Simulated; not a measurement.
System: SnTe (puckered layers in the stacking of the orthorhombic crystal).

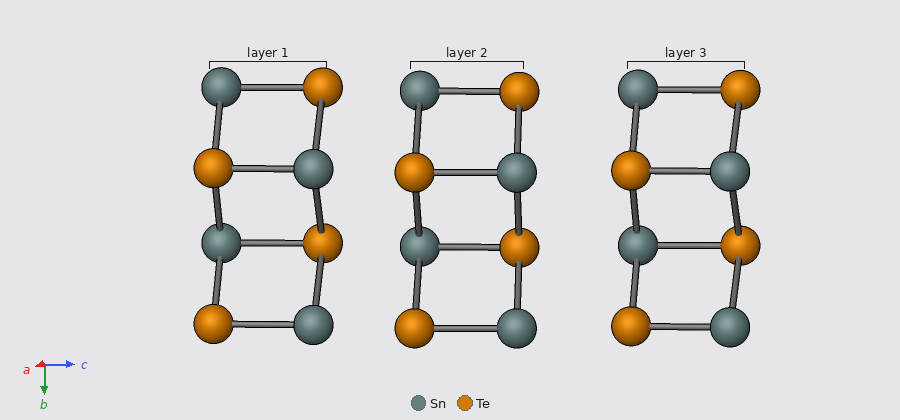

The structure (tin teal, tellurium orange). 1×2×1 cells are drawn.

The cell holds 12 atoms: 6 Sn and 6 Te. Cell: a = 4.652 Å, b = 4.501 Å, c = 53.500 Å, α = 90.0°, β = 90.0°, γ = 90.0°. Regions: layer 1, 4 atoms (2 Sn and 2 Te); layer 2, 4 atoms (2 Sn and 2 Te); layer 3, 4 atoms (2 Sn and 2 Te). Vacuum lies along c.

```xyz
12
Lattice="4.6517 0.0000 0.0000 0.0000 4.5013 0.0000 0.0000 0.0000 53.5000" Properties=species:S:1:pos:R:3
Sn    0.3696    1.1253   19.1868
Sn    2.6935    3.3759   22.1770
Te    2.4214    3.3759   19.2328
Te    0.0866    1.1253   22.1036
Sn    4.2982    3.3759   28.3162
Sn    1.9724    1.1253   25.1838
Te    2.2715    1.1253   28.1204
Te    4.5974    3.3759   25.3796
Sn    0.3677    1.1253   31.3230
Sn    2.6954    3.3759   34.3132
Te    2.4124    3.3759   31.3964
Te    0.0955    1.1253   34.2672
```

The structure was relaxed with PBE-D3(BJ). At the settings of the band run the largest force is still 0.11 eV/Å. The runs that relaxed it are not among those shown. Spin-orbit coupling is left out unless a run names it.

Gaps computed with an electronic-structure code without a self-energy: PBE 0.48 eV.

Q: What gap should G0W0 on PBE give (4×4×1 mesh, 1489 empty bands, screening to 70 eV, PAW set soft_1 files)?

About 1.02 eV: on its mesh the run moves the gap from 0.96 eV by +0.06 eV. Bands and cutoff are finite, so the gap is not at the basis limit. The miss can reach some tenths of an eV and take either sign; the mesh is an error of its own. The mesh in the plane is coarse for a sheet; gap and any exciton binding can still move on denser ones. The many-body steps are scalar-relativistic: spin-orbit coupling is not in them.

Wall times of the underlying runs (PBE, SnTe, 12 atoms, k-mesh 4×4×1, cutoff 420 eV), all on 1 × NVIDIA H100 80GB HBM3 (shared by up to 6 runs) with 3 threads of AMD EPYC 7R13 (Zen 3), shared host:

| run | empty bands | screening cutoff | frequencies | wall time |
| --- | --- | --- | --- | --- |
| SCF and bands | – | – | – | 20 s |
| G0W0 | 1489 | 70 eV | contour deformation | 20 min |

[Paths, hosts, dates, memory and timing lines, banners, echoed tables and standing remarks are left out of the program output.]

[Logs are printed without paths, hosts, clocks, repeated set-up lines and the standing remarks that a program may print on its own settings, such as how far it seeks lower states.]

[Runs of the session that timed out or met a known fault of the program may be left out.]

[Cells called generated may have been cut or substituted from an entry of the Crystallography Open Database or the Materials Project.]

[Hosts, paths, dates, database ids (printed as entryN), source tags and the programs' standing remarks are cut or masked in the printed files.]
